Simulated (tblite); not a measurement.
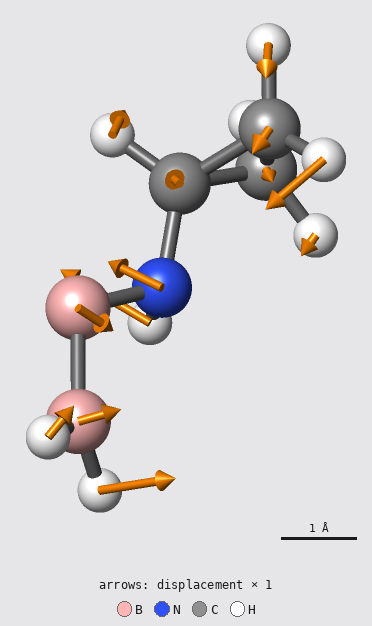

A relaxation of C₃H₈B₂N (multiplicity 2). The starting structure is drawn; orange arrows show the displacements, at their true length. The two geometries are superimposed by the best rigid fit.

A ball-and-stick model, seen from a free direction.

Level of theory: tblite, GFN2-xTB geometry optimisation, gas phase. 

Question: Atoms of which element are displaced furthest, and by how much?

Answer: Hydrogen: up to 1.43 Å, against 0.92 Å for nitrogen.

Question: What did the optimiser do to the structure, and how much energy did it gain?

Answer: The energy falls by 49.1 kcal/mol in 130 geometry steps. The largest move after the best rigid fit is that of an H atom, 1.43 Å. By element the largest moves are H 1.43 Å, N 0.92 Å, B 0.71 Å, C 0.45 Å. Some distances before and after: B–N 1.506 → 1.362 Å, B–B 1.673 → 1.540 Å, C–H 1.135 → 1.086 Å, H–N 1.062 → 1.015 Å. Bond angles that change, for instance: B–B–N 115.0° → 179.3°, B–N–C 114.2° → 127.9°, B–N–H 111.6° → 121.2°.

Time and hardware: the GFN2-xTB geometry optimisation behind this (14 atoms in its input) took 0.58 s of wall time on one thread of Arm Neoverse V1, with a peak memory of 0.18 GiB. The host was shared with other jobs.
